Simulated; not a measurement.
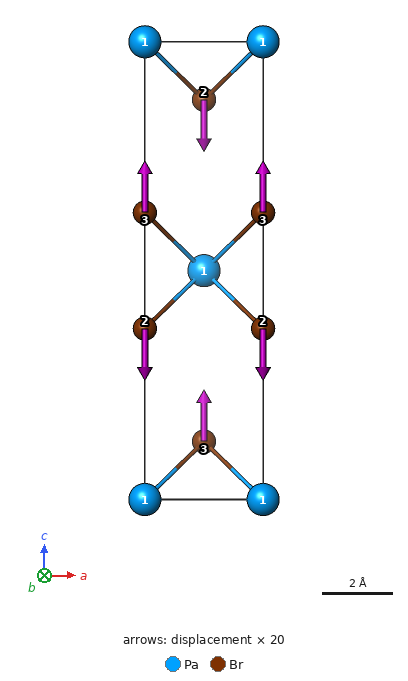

A relaxation of a crystal of PaBr2 (built on the MoSi2 type) (coarse preliminary run). The starting structure is drawn; purple arrows show the displacements (the part carried along by the change of the cell is left out), 20 times their true length.

The picture is a ball-and-stick view of the conventional cell (2 times the calculation's cell), seen along the b axis. Lengths and directions refer to the drawn axes.

Case: volume 25.966 Å^3/atom.

Method: DFT LDA, scalar-relativistic, plane waves, PAW.

Input
```yaml
crystal:
  lattice:
    - [-1.7134657901, 1.7134657901, 6.6330572972]
    - [1.7134657901, -1.7134657901, 6.6330572972]
    - [1.7134657901, 1.7134657901, -6.6330572972]
  atoms:
    - { symbol: Pa, position: [0.0, 0.0, 0.0], spin: 1.22 }
    - { symbol: Br, position: [0.3734322876, 0.3734322876, 0.0] }
    - { symbol: Br, position: [0.6265677124, 0.6265677124, 0.0] }
basis:
  ecutwfc: 420
  ecutrho_ratio: 4
kpoints:
  mp_grid: { grid: [6, 6, 6] }
hamiltonian:
  xc: lda
scf:
  occupations: { method: gaussian, width: 0.05 }
output:
  forces: true
  stress: true
  eigenvalues: true
  populations: true
magnetization:
  spin_polarized: true
relax:
  f_tol: 0.04
  max_steps: 40
  cell: { stress_tol: 0.4, fix: [volume] }
```

**Atoms of which element are displaced furthest, and by how much?**

Bromine: up to 0.076 Å, against 0.000 Å for protactinium.

**What did the optimiser do to the structure, and how much energy did it gain?**

The largest moves relative to the cell, 0.076 Å, are those of Br2 and Br3. Br3 goes along +c. Pa stays in place. The drawn cell changes at constant volume: a = b 3.427 → 3.485 Å (+1.7 %), c 13.266 → 12.828 Å (−3.3 %). Among the contacts that change: Pa1–Pa1 3.427 → 3.485 Å, Pa1–Br2 2.948 → 2.994 Å. The space group stays I4/mmm (No. 139). Over 3 accepted moves (4 points after the start) the energy falls by 14.6 meV per atom. Largest force component: 0.41 eV/Å at the start, 0.0077 eV/Å at the end. The pressure goes from 2.44 to −0.95 GPa. The SCF was repeated once at an unchanged geometry on a basis and grid sized afresh for the cell, which shifted the energy by less than 0.05 meV per atom at most.

Timing: the LDA fixed-volume relaxation behind this (3 atoms in its input) needed 16 s (wall time) on 4 threads (processor not recorded). The program was a development build.
